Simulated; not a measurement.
# Geometry relaxation of C2H5AlF

- system: C2H5AlF, multiplicity 2, SMILES [CH2][Al]([CH3])[F]
- method: PBE0/def2-SVP, UKS

The geometry comes from this level: PBE0-D4/def2-TZVP. Figures and captions count atoms from 1; the log counts them from 0 in places.

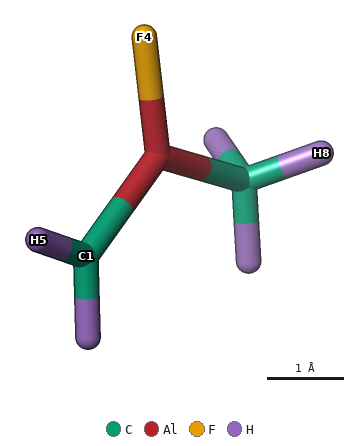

*The structure as given in the input (stick view, seen at a tilt; atoms are numbered from 1 in the order of the input). Sticks mark near contacts.*

Bond lengths as drawn: Al–C 1.92 to 1.94 Å, Al–F 1.66 Å and C–H 1.09 Å.

**Input file**
```yaml
crystal:
  periodic: [false, false, false]
  atoms:
    - symbol: C
      position_ang: [-0.686400, 1.587500, -0.820000]
    - symbol: Al
      position_ang: [-0.112800, -0.228700, -0.596500]
    - symbol: C
      position_ang: [0.607100, -1.002300, 1.029300]
    - symbol: F
      position_ang: [-0.253200, -1.209400, -1.924700]
    - symbol: H
      position_ang: [-1.086800, 1.989200, -1.748800]
    - symbol: H
      position_ang: [-0.649000, 2.336800, -0.031000]
    - symbol: H
      position_ang: [-0.009300, -1.839800, 1.370600]
    - symbol: H
      position_ang: [1.611200, -1.403400, 0.860100]
    - symbol: H
      position_ang: [0.667900, -0.276300, 1.843700]
basis:
  gaussian: {orbitals: def2-SVP}
magnetization: {spin_polarized: true, initial_magnetization: 1}
hamiltonian: {xc: {name: PBE0}}
relax: {}
```

Launch command:
```bash
dft run run.yaml --threads 1 --pin off --max-ram 3480MiB --events-out events.jsonl --progress --plain --runs-dir runs
```

**Log**
```
The last accepted step is kept in runs//last_step.txt (removed where the run ends without a failure and the disk answers)
Functional definition: PBE0
  name "PBE0"
  parameter a = 0.25
  parameter kappa = 0.804
  parameter beta = 0.06672455060314922
  exchange = (1 - a)*pbe_x(kappa = kappa, mu = beta*pi^2/3) + a*exact_x
  correlation = pbe_c(beta = beta)
905 factors; integrals over basis functions are off by at most 3.5e-4 eV
mean field evaluation 1: about -11448.0724 eV, gradient 4.2e1 eV
mean field evaluation 2: about -11445.5109 eV, gradient 4.9e1 eV
mean field evaluation 4: about -11455.8857 eV, gradient 1.4e0 eV
mean field evaluation 8: about -11455.9061 eV, gradient 2.3e-2 eV
mean field -11455.90611905 eV, -420.9967847832 hartree, gradient 7.2e-5 eV, S^2 0.753257; 0 other end points of the search recorded, 0 dependent functions left out
the calculation of the forces begins
reference -11455.90614931 eV, -420.9967858949 hartree; 20, 19 occupied and 65, 66 virtual orbitals, 905 factors
relax step   1: F+E_penalty+E_count = -11455.90611905 eV  Δ(F+E_penalty+E_count) = +0.000e0 eV  max|allowed force component| = 4.087e-1 eV/Å  Δτ_max = 0.0000 Å  (26 SCF iters, accepted)
these checks for a lower state are left out or cut short: starts, cluster_reference, orbital_swaps, neighbouring_geometries, increment
905 factors; integrals over basis functions are off by at most 3.6e-4 eV
mean field evaluation 16: about -11455.9040 eV, gradient 5.3e-1 eV
mean field -11455.91630824 eV, -420.9971592287 hartree, gradient 2.1e-5 eV, S^2 0.753313; 0 other end points of the search recorded, 0 dependent functions left out
the calculation of the forces begins
reference -11455.91633851 eV, -420.9971603411 hartree; 20, 19 occupied and 65, 66 virtual orbitals, 905 factors
relax step   2: F+E_penalty+E_count = -11455.91630824 eV  Δ(F+E_penalty+E_count) = -1.019e-2 eV  max|allowed force component| = 2.240e-1 eV/Å  Δτ_max = 0.0099 Å  (26 SCF iters, accepted)
these checks for a lower state are left out or cut short: starts, cluster_reference, orbital_swaps, neighbouring_geometries, increment
905 factors; integrals over basis functions are off by at most 3.6e-4 eV
mean field -11455.91812704 eV, -420.9972260687 hartree, gradient 2.6e-5 eV, S^2 0.753336; 0 other end points of the search recorded, 0 dependent functions left out
the calculation of the forces begins
reference -11455.91815732 eV, -420.9972271814 hartree; 20, 19 occupied and 65, 66 virtual orbitals, 905 factors
relax step   3: F+E_penalty+E_count = -11455.91812704 eV  Δ(F+E_penalty+E_count) = -1.819e-3 eV  max|allowed force component| = 3.277e-2 eV/Å  Δτ_max = 0.0076 Å  (26 SCF iters, accepted)
these checks for a lower state are left out or cut short: starts, cluster_reference, orbital_swaps, neighbouring_geometries, increment
905 factors; integrals over basis functions are off by at most 3.6e-4 eV
mean field -11455.91815085 eV, -420.9972269435 hartree, gradient 4.1e-5 eV, S^2 0.753335; 0 other end points of the search recorded, 0 dependent functions left out
the calculation of the forces begins
reference -11455.91818113 eV, -420.9972280562 hartree; 20, 19 occupied and 65, 66 virtual orbitals, 905 factors
relax step   4: F+E_penalty+E_count = -11455.91815085 eV  Δ(F+E_penalty+E_count) = -2.381e-5 eV  max|allowed force component| = 3.796e-3 eV/Å  Δτ_max = 0.0012 Å  (23 SCF iters, accepted)
905 factors; integrals over basis functions are off by at most 3.6e-4 eV
mean field evaluation 32: about -11455.9073 eV, gradient 6.7e-2 eV
```

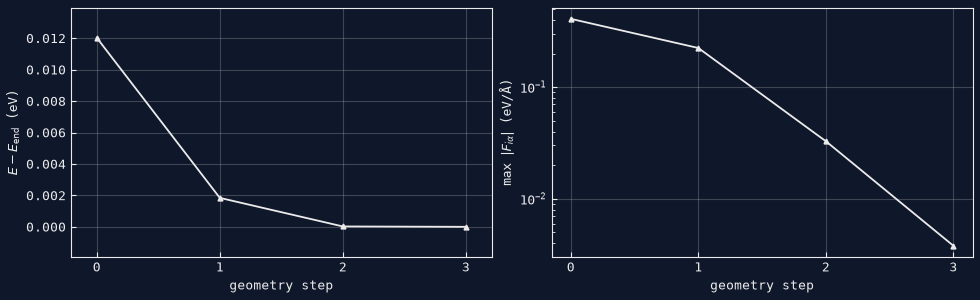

*Progress of the relaxation, step by step (the first geometry is step 0 here and step 1 in the log).*

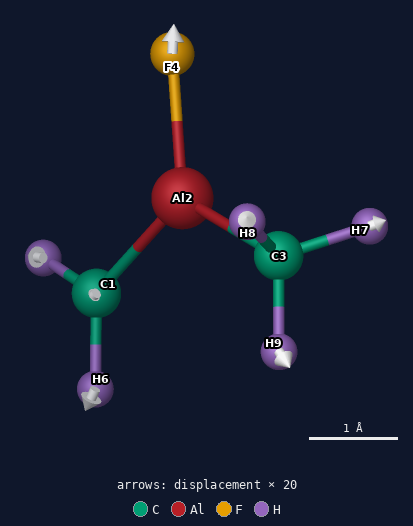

*The starting structure with the displacements as white arrows, magnified 20 times (ball-and-stick view, seen at a tilt). The two geometries are laid on each other by the best rigid fit.*

The atom that moves furthest after the best rigid fit is F4 (0.017 Å). Largest moves by element: F 0.017 Å, H 0.015 Å, C 0.006 Å, Al 0.001 Å. Among the contacts that change: Al2–F4 1.657 → 1.673 Å, C1–H5 1.088 → 1.098 Å, C1–Al2 1.918 → 1.924 Å. After 3 geometry steps the energy has fallen by 0.012 eV. Largest force component: 0.41 eV/Å at the start, 0.0038 eV/Å at the end. (Atoms are counted from 1 in the order of the input.)

```
mean field -11455.91815085 eV, -420.9972269435 hartree, gradient 4.1e-5 eV, S^2 0.753335; 1 other end points of the search recorded, 0 dependent functions left out
the calculation of the forces begins
reference -11455.91818113 eV, -420.9972280562 hartree; 20, 19 occupied and 65, 66 virtual orbitals, 905 factors
Total energy: -11455.91818113 eV, -420.9972280562 hartree
Atom 0 at    -0.688376     1.592858    -0.821627 Å, force     0.000389    -0.001171    -0.001069 eV/Å
Atom 1 at    -0.112766    -0.229096    -0.596947 Å, force     0.000405     0.002574     0.003796 eV/Å
Atom 2 at     0.608620    -1.003766     1.032088 Å, force    -0.000304    -0.000259    -0.001184 eV/Å
Atom 3 at    -0.254183    -1.221692    -1.936792 Å, force    -0.000163    -0.000654    -0.000917 eV/Å
Atom 4 at    -1.092667     1.998166    -1.759148 Å, force     0.000147    -0.000658     0.000324 eV/Å
Atom 5 at    -0.651545     2.351498    -0.027607 Å, force    -0.000207     0.000012    -0.000222 eV/Å
Atom 6 at    -0.012083    -1.848837     1.374415 Å, force    -0.000043     0.000390    -0.000515 eV/Å
Atom 7 at     1.620214    -1.408834     0.861493 Å, force    -0.000399     0.000377    -0.000385 eV/Å
Atom 8 at     0.671486    -0.276696     1.856826 Å, force     0.000175    -0.000611     0.000172 eV/Å
Dipole moment:     0.027269     0.260126     0.319891 e Å
```

**Trajectory as extended XYZ (Å, eV, eV/Å), 4 frames, from step=1 to step=4**
```
9
Properties=species:S:1:pos:R:3:forces:R:3 step=1 energy=-11455.90612
C    -0.6864    1.5875   -0.8200    0.0914  -0.2702   0.0530
Al   -0.1128   -0.2287   -0.5965    0.0493   0.2065   0.3450
C     0.6071   -1.0023    1.0293   -0.0971   0.1191  -0.2078
F    -0.2532   -1.2094   -1.9247   -0.0420  -0.3067  -0.4087
H    -1.0868    1.9892   -1.7488   -0.1331   0.1353  -0.3074
H    -0.6490    2.3368   -0.0310    0.0084   0.2527   0.2524
H    -0.0093   -1.8398    1.3706   -0.1643  -0.2193   0.0895
H     1.6112   -1.4034    0.8601    0.2661  -0.1045  -0.0447
H     0.6679   -0.2763    1.8437    0.0213   0.1871   0.2287
9
Properties=species:S:1:pos:R:3:forces:R:3 step=2 energy=-11455.91631
C    -0.6873    1.5901   -0.8206    0.0205  -0.0631   0.0092
Al   -0.1128   -0.2304   -0.5984    0.0265   0.1407   0.2118
C     0.6079   -1.0028    1.0308   -0.0274   0.0349  -0.0601
F    -0.2535   -1.2166   -1.9314   -0.0231  -0.1679  -0.2240
H    -1.0906    1.9946   -1.7559   -0.0330   0.0385  -0.0718
H    -0.6500    2.3455   -0.0268    0.0002   0.0627   0.0567
H    -0.0123   -1.8454    1.3729   -0.0388  -0.0592   0.0268
H     1.6175   -1.4065    0.8601    0.0690  -0.0303  -0.0065
H     0.6699   -0.2748    1.8519    0.0063   0.0437   0.0578
9
Properties=species:S:1:pos:R:3:forces:R:3 step=3 energy=-11455.91813
C    -0.6882    1.5926   -0.8214   -0.0004  -0.0039  -0.0047
Al   -0.1128   -0.2298   -0.5979    0.0035   0.0237   0.0328
C     0.6085   -1.0036    1.0319   -0.0004  -0.0023  -0.0042
F    -0.2541   -1.2218   -1.9369   -0.0026  -0.0174  -0.0240
H    -1.0927    1.9984   -1.7587    0.0011  -0.0008   0.0026
H    -0.6513    2.3509   -0.0270    0.0001  -0.0011  -0.0008
H    -0.0122   -1.8485    1.3748    0.0015   0.0019  -0.0010
H     1.6202   -1.4087    0.8617   -0.0026   0.0009   0.0003
H     0.6713   -0.2760    1.8562   -0.0001  -0.0010  -0.0010
9
Properties=species:S:1:pos:R:3:forces:R:3 step=4 energy=-11455.91815
C    -0.6884    1.5929   -0.8216    0.0004  -0.0012  -0.0011
Al   -0.1128   -0.2291   -0.5969    0.0004   0.0026   0.0038
C     0.6086   -1.0038    1.0321   -0.0003  -0.0003  -0.0012
F    -0.2542   -1.2217   -1.9368   -0.0002  -0.0007  -0.0009
H    -1.0927    1.9982   -1.7591    0.0001  -0.0007   0.0003
H    -0.6515    2.3515   -0.0276   -0.0002   0.0000  -0.0002
H    -0.0121   -1.8488    1.3744    0.0000   0.0004  -0.0005
H     1.6202   -1.4088    0.8615   -0.0004   0.0004  -0.0004
H     0.6715   -0.2767    1.8568    0.0002  -0.0006   0.0002
```

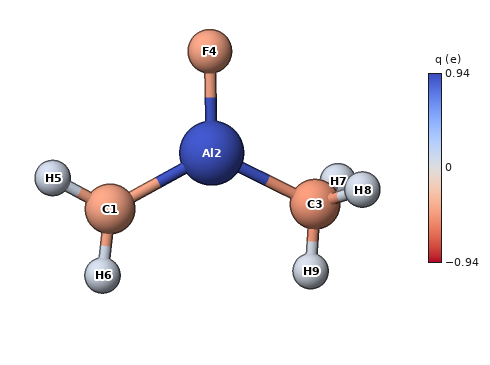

*Mulliken charges, as the colour of each atom (ball-and-stick view, seen at a tilt; atoms are numbered from 1 in the order of the input).*

By element: C −0.47 to −0.41, Al +0.89, F −0.42 and H +0.07 to +0.09 e.

**Summary**

```csv
quantity,value
outcome,converged
total energy,−420.997228 hartree
basis functions,85
largest force,0.005 eV/Å
⟨S²⟩,0.753
SCF solution under orbital rotations,stable
dipole moment,1.98 D
hardware,"1 thread of Arm Neoverse V1, 24 GiB of memory available, shared host"
wall time,24 s
peak memory,0.21 GiB
```
